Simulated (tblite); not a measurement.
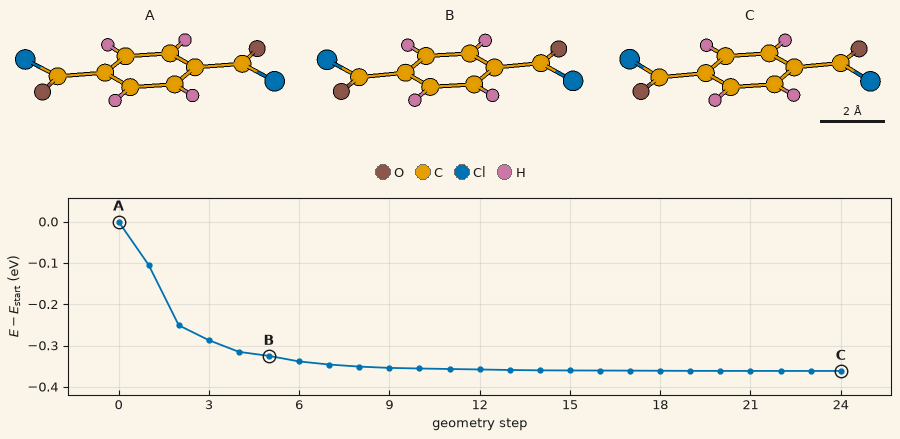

Frames of a relaxation of C8H4Cl2O2, marked on the history of the run. A ball-and-stick model, seen from a free direction.

Method: GFN2-xTB geometry optimisation, gas phase in tblite 0.8.0. 

> What happens along the run?

The largest move after the best rigid fit is that of a Cl atom, 0.14 Å. By element the largest moves are Cl 0.14 Å, C 0.08 Å, O 0.07 Å, H 0.06 Å. Near-neighbour distances that change, for instance: C–O 1.237 → 1.189 Å, C–C 1.497 → 1.472 Å, C–C 1.400 → 1.379 Å, C–C 1.408 → 1.399 Å. Among the angles between lasting bonds that change: C–C–O 117.5° → 126.4°, O–C–C 117.7° → 126.4°, C–C–Cl 119.9° → 114.5°. After 24 geometry steps the energy has fallen by 0.362 eV. From step 0 to 5: a C atom moves most (0.07 Å), energy −0.325 eV. From step 5 to 24: Cl atoms move most (0.09 Å), energy −0.036 eV.

| step | E − E(0), eV |
| --- | --- |
| 0 | 0.0000 |
| 1 | -0.1049 |
| 2 | -0.2510 |
| 3 | -0.2872 |
| 4 | -0.3154 |
| 5 | -0.3252 |
| 6 | -0.3386 |
| 7 | -0.3461 |
| 8 | -0.3511 |
| 9 | -0.3542 |
| 10 | -0.3557 |
| 11 | -0.3569 |
| 12 | -0.3580 |
| 13 | -0.3593 |
| 14 | -0.3601 |
| 15 | -0.3605 |
| 16 | -0.3606 |
| 17 | -0.3609 |
| 18 | -0.3612 |
| 19 | -0.3614 |
| 20 | -0.3615 |
| 21 | -0.3616 |
| 22 | -0.3616 |
| 23 | -0.3616 |
| 24 | -0.3616 |
